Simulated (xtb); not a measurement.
## Energy and gradient calculation, with input and output: CH$_{4}$AlBrOS

- system: CH$_{4}$AlBrOS
- method: GFN0-xTB (xtb 6.7.1)

A bond length was changed on purpose from its optimised value.

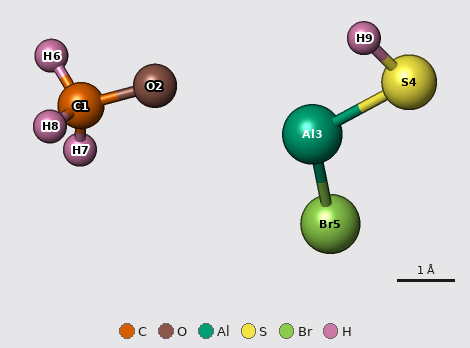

Fig. 1: The structure as given in the input (ball-and-stick view, seen at a tilt; atoms are numbered from 1 in the order of the input). Sticks mark near contacts. Bond lengths as drawn: Al–Br 2.25 Å, Al–S 2.16 Å, C–H 1.09 to 1.10 Å, C–O 1.40 Å and H–S 1.35 Å.

Input file (struc.xyz)
```
9
start
C      0.17650    -2.87708     0.04341
O     -0.34410    -1.67408     0.53821
Al    -0.00840     1.24980    -0.08620
S     -1.10710     2.71890     1.05720
Br     1.37000     1.92380    -1.72680
H     -0.63780    -3.51178    -0.31869
H      0.88160    -2.71748    -0.77999
H      0.69670    -3.41228     0.84341
H     -1.68490     1.75650     1.80000
```

Run as:
```bash
xtb struc.xyz --grad --gfn 0 --json > run.log 2> xtb.err
```

Output
```
* xtb version 6.7.1
   ID    Z sym.   atoms
    1    6 C      1
    2    8 O      2
    3   13 Al     3
    4   16 S      4
    5   35 Br     5
    6    1 H      6-9

           -------------------------------------------------
          |                Calculation Setup                |
           -------------------------------------------------

          program call               : xtb struc.xyz --grad --gfn 0 --json
          coordinate file            : struc.xyz
          omp threads                :                     1

molecular fragmentation (1/2 indicates fragments):
112221112
# atoms in fragment 1/2:     5     4
 fragment masses (1/2) :       31.03      139.96
CMA distance (Bohr)    :   8.367
constraining FC (au)   :  0.0500

           -------------------------------------------------
          |                 G F N 0 - x T B                 |
           -------------------------------------------------

      * Hamiltonian:
        H0-scaling (s, p, d)           2.000000    2.486800    2.270000
        zeta-weighting                 1.000000
      * Dispersion:
        s8                             2.850000
        a1                             0.800000
        a2                             4.600000
        s9                             0.000000
      * Repulsion:
        kExp                           1.500000
        rExp                           1.000000
      * Coulomb:
        alpha                          0.000000
        third order                    atomic
        anisotropic                    false
      * Polar bond correction:
        rad-shift                      0.053700
        strength                      -0.012900
        en-exp                         3.484700
        en-scale                       0.509700

          ...................................................
          :                      SETUP                      :
          :.................................................:
          :  # basis functions                  46          :
          :  # atomic orbitals                  43          :
          :  # shells                           21          :
          :  # electrons                        30          :
          :  electronic temp.          300.0000000     K    :
          :  accuracy                    1.0000000          :
          :  -> integral cutoff          0.2500000E+02      :
          :  -> integral neglect         0.1000000E-07      :
          ...................................................
  Checking positiv definite overlap ...  done.

         #    Occupation            Energy/Eh            Energy/eV
      -------------------------------------------------------------
         1        2.0000           -0.7533620             -20.5000
       ...           ...                  ...                  ...
         9        2.0000           -0.4633094             -12.6073
        10        2.0000           -0.4383153             -11.9272
        11        2.0000           -0.4382065             -11.9242
        12        2.0000           -0.4273836             -11.6297
        13        2.0000           -0.4235416             -11.5252
        14        2.0000           -0.4173887             -11.3577
        15        2.0000           -0.4156857             -11.3114 (HOMO)
        16                         -0.3293232              -8.9613 (LUMO)
        17                         -0.1856934              -5.0530
        18                         -0.1736614              -4.7256
        19                         -0.1494807              -4.0676
        20                         -0.1322474              -3.5986
       ...                                ...                  ...
        43                          2.1750642              59.1865
      -------------------------------------------------------------
                  HL-Gap            0.0863626 Eh            2.3500 eV
             Fermi-level            0.0000000 Eh            0.0000 eV

 EHT (total)                   0 d,  0 h,  0 min,  0.004 sec
 EHT setup                      ...        0 min,  0.000 sec (  1.686%)
 Coordination number            ...        0 min,  0.000 sec (  0.818%)
 EEQ model density              ...        0 min,  0.000 sec (  0.877%)
 D4 Dispersion                  ...        0 min,  0.000 sec (  3.354%)
 Integral evaluation            ...        0 min,  0.001 sec ( 30.665%)
 Cholesky factorization         ...        0 min,  0.000 sec (  1.035%)
 Zeroth order Hamiltonian       ...        0 min,  0.000 sec ( 12.360%)
 Gradient calculation           ...        0 min,  0.002 sec ( 45.789%)

         :::::::::::::::::::::::::::::::::::::::::::::::::::::
         ::                     SUMMARY                     ::
         :::::::::::::::::::::::::::::::::::::::::::::::::::::
         :: total energy             -15.843076652006 Eh    ::
         :: gradient norm              0.050278948192 Eh/a0 ::
         :: HOMO-LUMO gap              2.350044607018 eV    ::
         ::.................................................::
         :: H0 energy                -15.820925364822 Eh    ::
         :: repulsion energy           0.091231510796 Eh    ::
         :: electrostat energy        -0.100653394128 Eh    ::
         :: -> Gsolv                   0.000000000000 Eh    ::
         ::    -> Gsasa                0.000000000000 Eh    ::
         ::    -> Gshift               0.000000000000 Eh    ::
         :: dispersion energy         -0.002179524292 Eh    ::
         :: short-range corr.         -0.010549879559 Eh    ::
         :: add. restraining           0.000000000000 Eh    ::
         :: total charge               0.000000000000 e     ::
         :::::::::::::::::::::::::::::::::::::::::::::::::::::

           -------------------------------------------------
          |                Property Printout                |
           -------------------------------------------------

    * Orbital Energies and Occupations

         #    Occupation            Energy/Eh            Energy/eV
      -------------------------------------------------------------
         1        2.0000           -0.7533620             -20.5000
       ...           ...                  ...                  ...
         3        2.0000           -0.6689958             -18.2043
         4        2.0000           -0.6157949             -16.7566
         5        2.0000           -0.5411344             -14.7250
         6        2.0000           -0.5410179             -14.7218
         7        2.0000           -0.5244231             -14.2703
         8        2.0000           -0.5062934             -13.7769
         9        2.0000           -0.4633094             -12.6073
        10        2.0000           -0.4383153             -11.9272
        11        2.0000           -0.4382065             -11.9242
        12        2.0000           -0.4273836             -11.6297
        13        2.0000           -0.4235416             -11.5252
        14        2.0000           -0.4173887             -11.3577
        15        2.0000           -0.4156857             -11.3114 (HOMO)
        16                         -0.3293232              -8.9613 (LUMO)
        17                         -0.1856934              -5.0530
        18                         -0.1736614              -4.7256
        19                         -0.1494807              -4.0676
        20                         -0.1322474              -3.5986
        21                         -0.1263932              -3.4393
        22                         -0.1042160              -2.8359
        23                         -0.0901927              -2.4543
        24                         -0.0885180              -2.4087
        25                         -0.0835967              -2.2748
        26                         -0.0762258              -2.0742
       ...                                ...                  ...
        43                          2.1750642              59.1865
      -------------------------------------------------------------
                  HL-Gap            0.0863626 Eh            2.3500 eV
             Fermi-level            0.0000000 Eh            0.0000 eV

     #   Z          covCN         q      C6AA      α(0)
     1   6 C        3.623     0.143    20.830     6.647
     2   8 O        0.852    -0.490    23.488     6.503
     3  13 Al       1.635     0.366   238.330    36.195
     4  16 S        1.763    -0.087   142.099    20.099
     5  35 Br       0.793    -0.264   187.635    22.099
     6   1 H        0.924     0.079     1.988     2.205
     7   1 H        0.924     0.074     2.037     2.232
     8   1 H        0.924     0.079     1.988     2.205
     9   1 H        0.922     0.100     1.788     2.091

 Mol. C6AA /au·bohr⁶  :       3054.874189
 Mol. C8AA /au·bohr⁸  :     162641.777139
 Mol. α(0) /au        :        100.276846

Wiberg/Mayer (AO) data.
largest (>0.10) Wiberg bond orders for each atom

 ---------------------------------------------------------------------------
     #   Z sym  total        # sym  WBO       # sym  WBO       # sym  WBO
 ---------------------------------------------------------------------------
     1   6 C    3.951 --     2 O    1.011     8 H    0.978     6 H    0.978
                             7 H    0.978
     2   8 O    1.276 --     1 C    1.011     3 Al   0.164
     3  13 Al   2.702 --     5 Br   1.287     4 S    1.177     2 O    0.164
     4  16 S    2.189 --     3 Al   1.177     9 H    0.903
     5  35 Br   1.400 --     3 Al   1.287
     6   1 H    1.003 --     1 C    0.978
     7   1 H    0.999 --     1 C    0.978
     8   1 H    1.003 --     1 C    0.978
     9   1 H    0.970 --     4 S    0.903
 ---------------------------------------------------------------------------

Topologies differ in total number of bonds
Writing topology from bond orders to xtbtopo.mol

 dipole moment from electron density (au)
     X       Y       Z
   0.2524   3.0910  -0.5402  total (Debye):    8.001

           -------------------------------------------------
          | TOTAL ENERGY              -15.843076652006 Eh   |
          | GRADIENT NORM               0.050278948192 Eh/α |
          | HOMO-LUMO GAP               2.350044607018 eV   |
           -------------------------------------------------

------------------------------------------------------------------------
------------------------------------------------------------------------
 total:
 *  cpu-time:     0 d,  0 h,  0 min,  0.016 sec
 * ratio c/w:     1.000 speedup
 SCF:
 *  cpu-time:     0 d,  0 h,  0 min,  0.004 sec
 * ratio c/w:     0.999 speedup
```

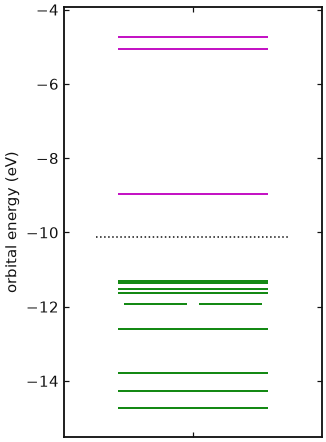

Fig. 2: Orbital energies near the frontier; the dotted line parts filled from empty levels, and levels within 0.02 eV of each other stand side by side. Highest filled −11.31 eV, lowest empty −8.96 eV, 2.35 eV apart.

Key numbers

```tsv
quantity	value
outcome	converged
electrons treated	30
total energy	−15.843077 hartree
dispersion energy	−0.002180 hartree
basis functions	46
largest force	1.771 eV/Å
HOMO	−11.31 eV
LUMO	−8.96 eV
dipole moment	8.00 D
hardware	1 thread of Intel Xeon @ 2.50GHz (Skylake/Cascade Lake), 16 GiB of memory available, shared host
peak memory	0.069 GiB
```
